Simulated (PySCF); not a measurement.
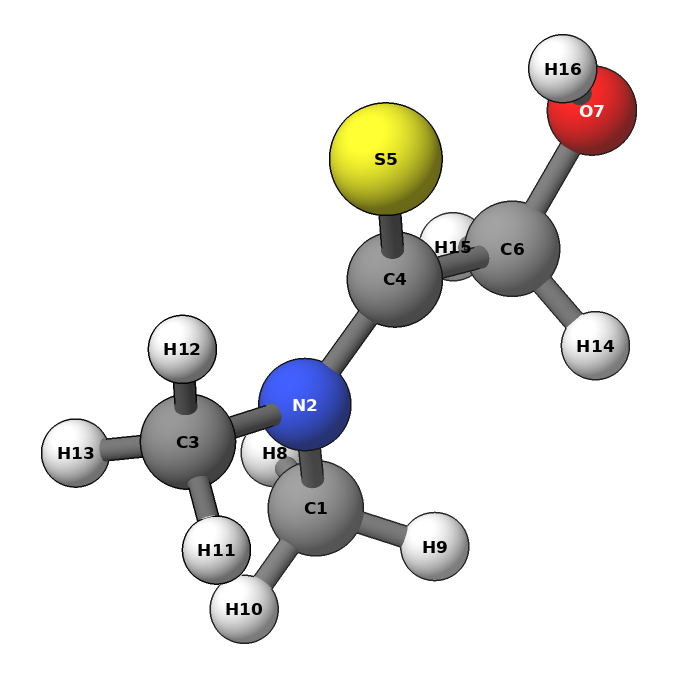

Computed geometry: GFN2-xTB optimisation. No frequency run is at hand to confirm it as a minimum. Electric field gradients from the ground-state density, B3LYP/pcJ-1 (PySCF 2.14.0), non-relativistic apart from any core potentials.

Give the largest field-gradient component, the quadrupole coupling constant and the asymmetry for 14N at N2 (Q = 20.44 mb), 33S at S5 (Q = −67.81 mb), 17O at O7 (Q = −25.6 mb), 2H at H8 (Q = 2.86 mb), 2H at H9 (Q = 2.86 mb).

| atom | V_zz (a.u.) | e²qQ/h (MHz) | η |
| --- | --- | --- | --- |
| N2 | −0.905 | −4.35 | 0.08 |
| S5 | −2.091 | 33.3 | 0.80 |
| O7 | −1.930 | 11.61 | 0.99 |
| H8 | 0.286 | 0.192 | 0.06 |
| H9 | 0.289 | 0.194 | 0.08 |

Cost: the B3LYP/pcJ-1 indirect spin-spin coupling run behind this (16 atoms in its input) took 1.9 min of wall time on one thread of Arm Neoverse N1, with a peak memory of 1.2 GiB. The host was shared with other jobs.
